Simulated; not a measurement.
FHOSi2

```xyz
5

F    -0.1287   -2.7003   -0.0832
O     0.2032   -0.2099   -0.4047
Si    0.3302   -1.3867    0.7561
Si    0.2276    0.9621   -1.5968
H    -1.2231    1.4449   -1.3981
```

Geometry: B3LYP/6-31G*.

The calculation used isolated molecule in a Gaussian basis; Kohn-Sham density functional theory, functional PBE0.

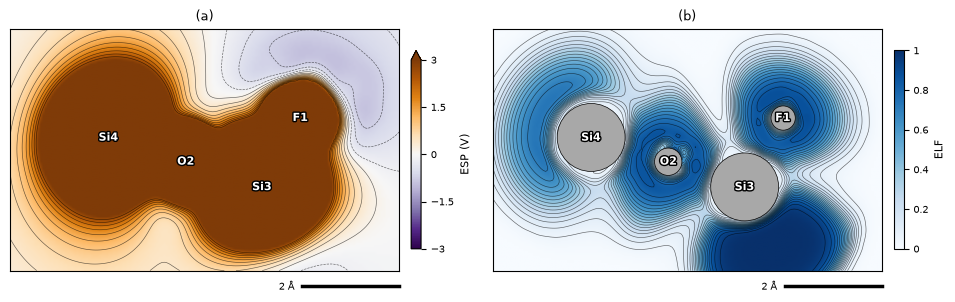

Figure 1. (a) electrostatic potential; (b) electron localisation function on the plane of atoms F1, Si3 and O2. Grey discs cover the atomic cores in the ELF map.

> Interpret the plot.

- The plane passes through F, O and Si nuclei.
- Si–F (1.63 Å): the ELF peaks at about 0.85 in the valence shell of F, 0.6 Å from its nucleus, and is about 0.55 at the midpoint.
- Si–O (1.66 Å): the ELF peaks at about 0.85 between the atoms: a shared but strongly polarised pair.
- The ELF also peaks beside Si3, O2 and F1, away from the bonds: lone-pair regions.
- In this plane, outside the dense part of the molecule, the potential is most negative (−0.9 V) near F1.

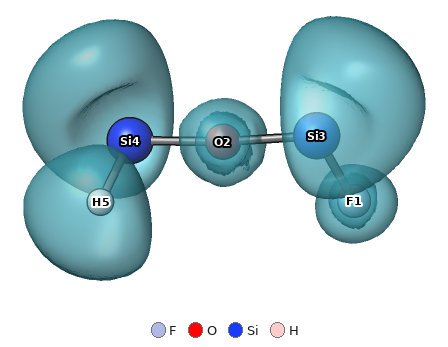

Figure 2. Isosurface of the ELF at 0.8 (cyan), seen across its widest extent. Core shells and regions of very low density are left out.

> What do the ELF domains correspond to?

The ELF exceeds this value in one region around a hydrogen nucleus, two lobes on Si, pointing away from the bonds (lone pairs), one region wrapped around F (its lone pairs, merged into a ring or cap) and one region wrapped around O (its lone pairs, merged into a ring or cap).

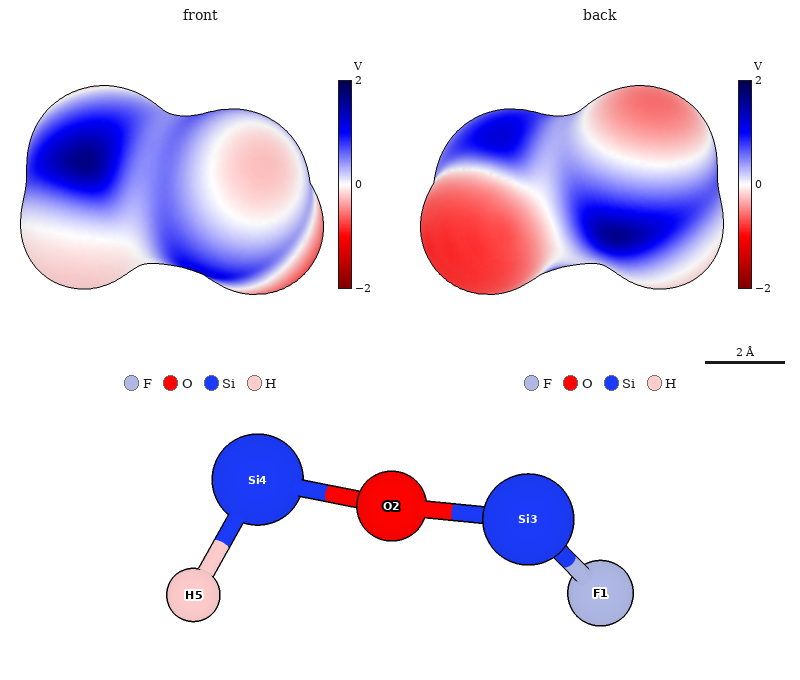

Figure 3. The molecular electrostatic potential painted on the density surface at 0.001 e/bohr³, seen from the front and from behind; red is negative and blue positive. The bare structure is drawn below in the same view.

> Where is the surface potential most negative and most positive?

The most negative region (about −0.8 V, or −18 kcal/mol for a unit charge) lies over F1, the most positive (about +1.6 V, or +37 kcal/mol for a unit charge) over Si4.

> What dipole moment does the calculation give?

Its dipole moment is 1.11 D.

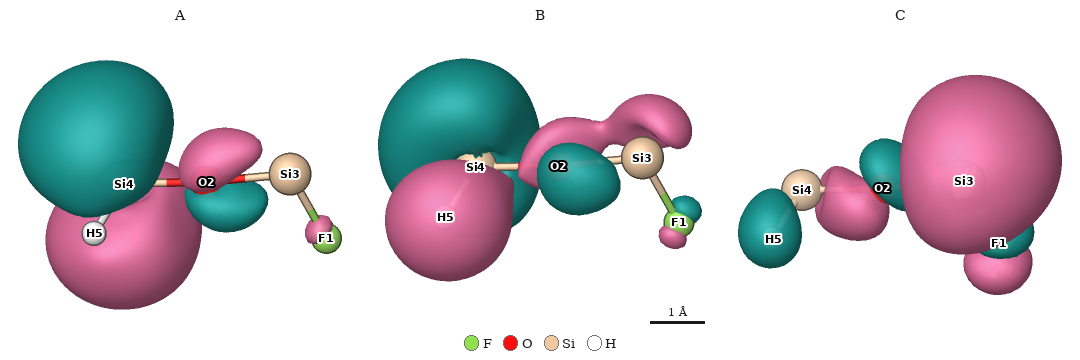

Figure 4. Three frontier orbitals at ±0.08 Å⁻³ᐟ² (teal and pink are the two phases), in no order.

> Order the three orbitals by energy and name them.

C is the HOMO−1 (−7.93 eV). By Hirshfeld shares it lies mainly on Si3 (about 75 %), F1 (about 10 %) and O2 (about 10 %). B is the HOMO (−6.78 eV). By Hirshfeld shares it lies mainly on Si4 (about 70 %), H5 (about 20 %) and O2 (about 10 %). A is the LUMO (−2.53 eV). By Hirshfeld shares it lies mainly on Si4 (about 85 %) and O2 (about 10 %).

> What is the HOMO–LUMO gap?

4.25 eV between the orbital energies.

The run behind this (5 atoms in its input) needed 6 s of wall time on one thread of Intel Xeon at 2.7 GHz. Command: `dft run input.yaml --threads 1 --pin off --max-ram 2610MiB --events-out events.jsonl --progress --plain --runs-dir runs`. The host was shared with other jobs. The program was a development build.
